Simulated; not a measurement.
## Electronic structure of C2HO2 (SMILES O=C=[C+]O) (charge +1, triplet) in real space

Input file:

```
crystal:
  periodic: [false, false, false]
  atoms:
    - {symbol: C, position_ang: [0.763456, 0.117516, -0.685811]}
    - {symbol: C, position_ang: [0.436037, 0.218869, 0.596561]}
    - {symbol: O, position_ang: [0.745087, 0.699453, 1.712873]}
    - {symbol: O, position_ang: [0.900276, -0.071037, -1.811859]}
    - {symbol: H, position_ang: [0.168535, 0.511709, 2.491307]}
basis:
  gaussian: {orbitals: def2-TZVPD}
total_charge: 1
magnetization: {spin_polarized: true, initial_magnetization: 2}
hamiltonian: {xc: {name: PBE0}}
output: {forces: true, orbitals: {seedname: orbitals}}
```

Command:

```sh
dft run input.yaml --threads 1 --pin off --max-ram 2610MiB --events-out events.jsonl --progress --plain --runs-dir runs
```

Geometry: B3LYP-D3(BJ)/def2-SVP.

Computed with an electronic-structure code, isolated molecule in a Gaussian basis; Kohn-Sham density functional theory, functional PBE0.

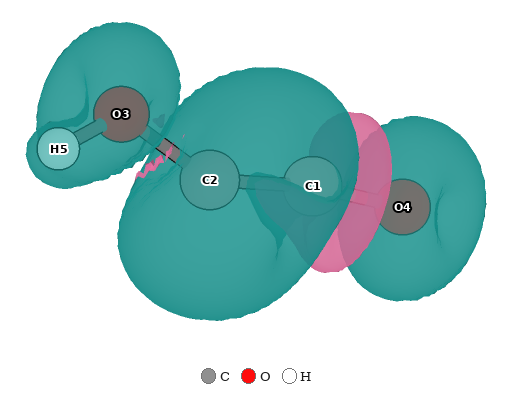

Figure 1. Isosurfaces of the spin density (α minus β) at +0.02 (teal) and −0.02 e/Å³ (pink), seen at a tilt.

Question: Where is the unpaired spin?

Answer: The unpaired spin (2 electrons) lies mostly on C2 (about 1.0), O4 (about 0.4), O3 (about 0.3) and C1 (about 0.3), in electrons by Hirshfeld's partition.

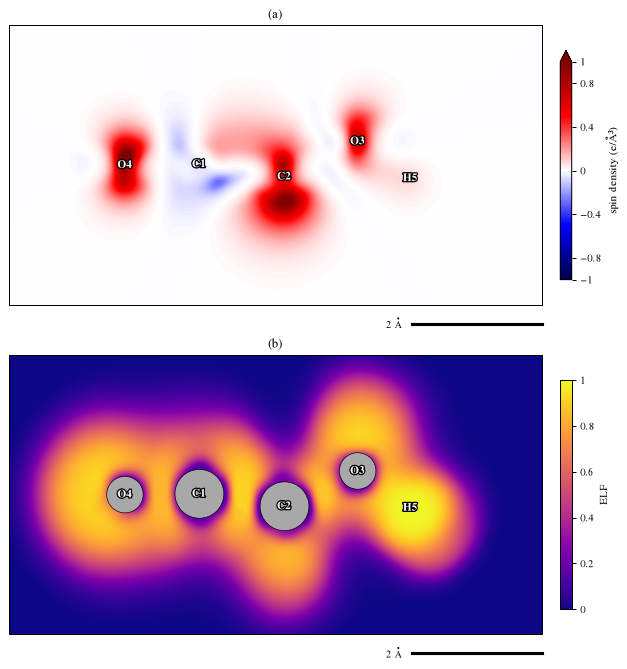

Figure 2. (a) spin density; (b) ELF on the molecular plane. Grey discs cover the atomic cores in the ELF map.

Question: What does the map show?

Answer: Atoms in the plane: C, O and H. C–O (1.15 Å): the ELF peaks at about 0.85 between the atoms: a short, multiple covalent bond. C–C (1.33 Å): the ELF peaks at about 0.90 between the atoms; a multiple bond. O–H (0.99 Å): the ELF climbs to about 1 towards the hydrogen, as it does in any bond to H: a covalent bond by its length. C–O (1.25 Å): the ELF peaks at about 0.85 between the atoms, as expected for a short, strongly polar bond. The ELF also peaks beside O4 and O3, away from the bonds: non-bonding electrons, paired or unpaired.

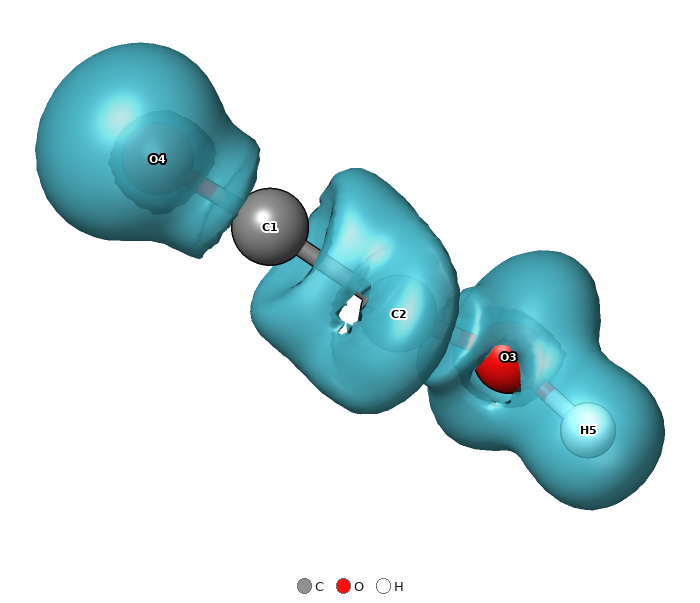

Figure 3. Isosurface of the ELF at 0.75 (cyan), seen at an oblique angle. Only the valence region is drawn (cores and ρ < 0.01 e/Å³ removed).

Question: Where are the electrons localised?

Answer: The surface consists of one region between bonded C–C atoms (shared pairs), one region on O in which the atom's valence shell and bonds are merged and one joined region spread over several atoms (H, O), in which their bonds and any lone pairs are merged.

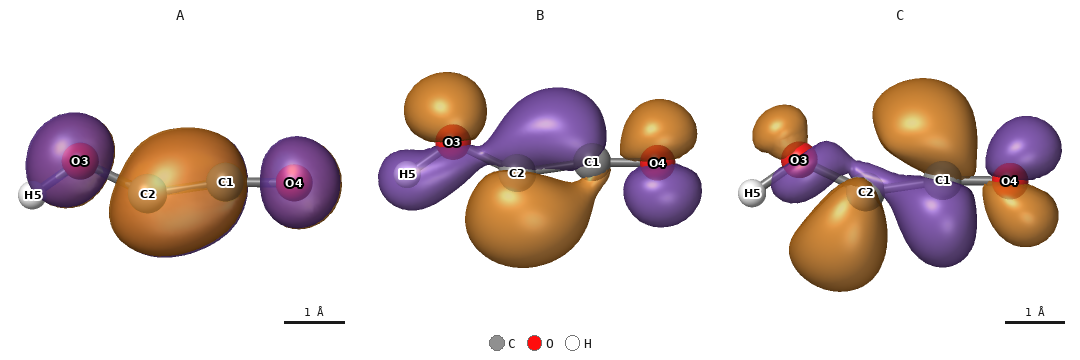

Figure 4. Three frontier orbitals at ±0.1 Å⁻³ᐟ² (orange and purple are the two phases), in no order.

Question: Order the three orbitals by energy and name them. All are α orbitals.

Answer: B is the HOMO−1 (α) (−15.91 eV). By Hirshfeld shares it lies mainly on C2 (about 45 %), O3 (about 20 %), O4 (about 15 %) and C1 (about 15 %); it is symmetric in the molecular plane (an in-plane orbital: σ, lone-pair or in-plane π type). A is the HOMO (α) (−14.75 eV). It lies mainly on C2 (about 35 %), O3 (about 25 %), C1 (about 20 %) and O4 (about 20 %); it changes sign across the molecular plane (π type); π-bonding across C1–C2; π-antibonding (a node) across C1–O4 and C2–O3. C is the LUMO (α) (−7.77 eV). Its weight (Hirshfeld) is mainly on C1 (about 40 %), C2 (about 30 %), O4 (about 20 %) and O3 (about 10 %); it is symmetric in the molecular plane (an in-plane orbital: σ, lone-pair or in-plane π type).

Question: What is the gap between the highest occupied and lowest empty α orbitals?

Answer: 6.98 eV between the orbital energies.

Run time: the run behind this (5 atoms in its input) took 15 s on one thread of Intel Xeon at 2.5 GHz (Skylake/Cascade Lake). The host was shared with other jobs. The program was a development build.
